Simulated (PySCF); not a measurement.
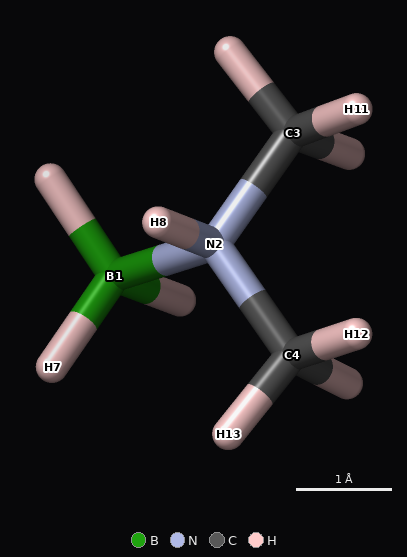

Fig. 1: The input geometry (stick view, seen at a tilt; atoms are numbered from 1 in the order of the input). Bond lengths as drawn: B–H 1.23 Å, B–N 1.63 Å, C–H 1.10 Å, C–N 1.47 Å and H–N 1.02 Å.

**C₂H₁₀BN: NMR shielding calculation**

The run: NMR shielding calculation of C₂H₁₀BN. Method and program: GIAO KT3/pcSseg-2 NMR shielding, non-relativistic, gas phase (PySCF 2.14.0).

The geometry comes from this level: PBE0-D3(BJ)/def2-SVP. Figures and captions count atoms from 1; the log counts them from 0 in places.

### What the program printed
```
coarse grid: 10520 points
cycle   1  E = -164.3903404316  dE = -1.099e-02  |g| = 4.669e-01  |ddm| = 2.108e+00
cycle   2  E = -164.3520640975  dE =  3.828e-02  |g| = 5.772e-01  |ddm| = 1.228e+00
cycle   3  E = -164.4647772954  dE = -1.127e-01  |g| = 5.748e-02  |ddm| = 7.499e-01
cycle   4  E = -164.4653710586  dE = -5.938e-04  |g| = 3.680e-02  |ddm| = 6.848e-02
cycle   5  E = -164.4656527060  dE = -2.816e-04  |g| = 7.860e-03  |ddm| = 2.186e-02
cycle   6  E = -164.4656647320  dE = -1.203e-05  |g| = 1.408e-03  |ddm| = 6.074e-03
cycle   7  E = -164.4656651931  dE = -4.610e-07  |g| = 5.552e-04  |ddm| = 1.544e-03
final grid: 98336 points
cycle   8  E = -164.4749454200  dE = -3.137e-04  |g| = 5.630e-03  |ddm| = 1.177e-01
cycle   9  E = -164.4749412248  dE =  4.195e-06  |g| = 6.745e-03  |ddm| = 8.090e-03
cycle  10  E = -164.4749521265  dE = -1.090e-05  |g| = 1.156e-03  |ddm| = 4.804e-03
cycle  11  E = -164.4749523101  dE = -1.836e-07  |g| = 6.247e-04  |ddm| = 1.064e-03
cycle  12  E = -164.4749524159  dE = -1.057e-07  |g| = 8.026e-05  |ddm| = 5.596e-04
cycle  13  E = -164.4749524178  dE = -1.942e-09  |g| = 1.561e-05  |ddm| = 1.137e-04
cycle  14  E = -164.4749524179  dE = -6.924e-11  |g| = 4.129e-06  |ddm| = 2.016e-05
```

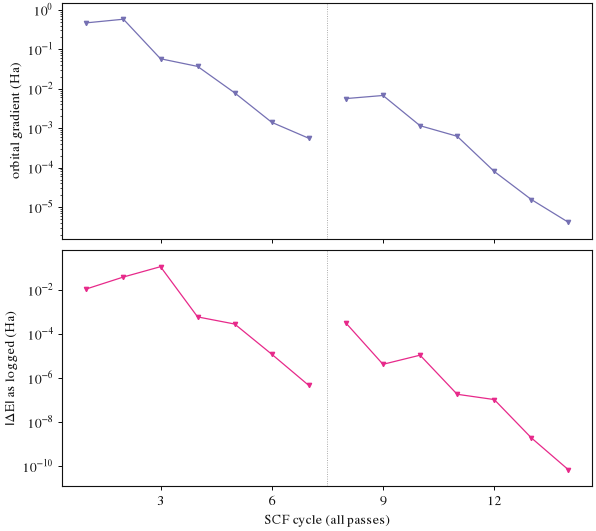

Fig. 2: Convergence of the self-consistent field: orbital gradient and size of the energy change against the SCF cycle. The dotted line marks the change from a coarse to the final integration grid. The first 7 cycles use a coarse grid, the final grid takes over at cycle 8, and the field converges after 14 cycles in all.

```
converged SCF energy = -164.4749524179

GIAO shielding tensors (ppm)
atom      isotropic    diamagn.    paramagn.     s11        s22        s33       span
  0 B      114.334     188.532     -74.198     95.342    100.005    147.654     52.312
  1 N      199.341     308.633    -109.291    188.013    191.992    218.019     30.006
  2 C      135.189     243.158    -107.970    107.054    117.498    181.014     73.960
  3 C      135.137     243.295    -108.158    106.736    117.709    180.966     74.230
  4 H       29.271      30.342      -1.071     26.811     27.236     33.767      6.956
  5 H       29.547      30.706      -1.159     27.044     28.040     33.557      6.513
  6 H       29.278      30.374      -1.096     26.802     27.260     33.772      6.970
  7 H       28.254      32.264      -4.010     23.522     24.017     37.224     13.702
  8 H       28.455      29.529      -1.074     24.604     26.923     33.837      9.234
  9 H       29.057      30.384      -1.327     26.597     27.460     33.115      6.519
 10 H       29.084      29.852      -0.768     25.210     26.655     35.386     10.176
 11 H       29.087      29.920      -0.832     25.214     26.672     35.376     10.162
 12 H       28.463      29.639      -1.176     24.621     26.905     33.861      9.240
 13 H       29.052      30.442      -1.390     26.572     27.464     33.120      6.547
```

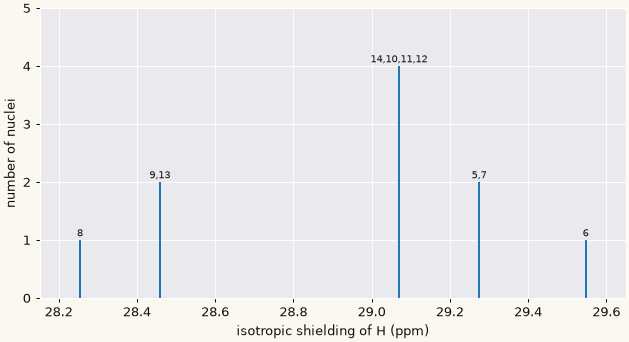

Fig. 3: Isotropic shieldings of the hydrogen nuclei in this fixed geometry, labelled by atom number; shielding grows to the right, so chemical shift grows to the left. The least shielded is H8 (28.3 ppm), the most shielded H6 (29.5 ppm).

This output came from the following input.

### Input file
```
{"job": {"kind": "nmr", "xc": "KT3", "basis": "pcSseg-2", "pop": false}, "charge": 0, "multiplicity": 1}
B     -0.042938     1.430941    -0.639973
N      0.055021     0.053907     0.228547
C      1.208987    -0.760021    -0.167817
C     -1.197032    -0.709359     0.187521
H      1.020017     2.013765    -0.455385
H     -0.201389     1.076584    -1.804334
H     -1.006154     2.040521    -0.188624
H      0.203959     0.365313     1.189954
H      2.117447    -0.151552    -0.086167
H      1.082521    -1.049207    -1.219480
H      1.297403    -1.663118     0.456599
H     -1.132982    -1.619031     0.805432
H     -2.015149    -0.069540     0.538763
H     -1.398606    -0.985450    -0.855886
```

The first line tells a small driver script what to run in PySCF; the rest is the geometry in Å.

Launch command:
```bash
OMP_NUM_THREADS=1 python <driver script> task.json out
```

### Summary

```csv
quantity,value
outcome,converged
total energy,−164.474952 hartree
HOMO,−6.44 eV
LUMO,−0.88 eV
dipole moment,5.05 D
"isotropic shielding, B",114.3 ppm
"isotropic shielding, N",199.3 ppm
"isotropic shielding, C",135.1 to 135.2 ppm
"isotropic shielding, H",28.3 to 29.5 ppm
hardware,"1 CPU thread, shared host"
wall time,43 s
peak memory,0.86 GiB
```

Hardware: one thread of Arm Neoverse V2. The machine was shared with other jobs.
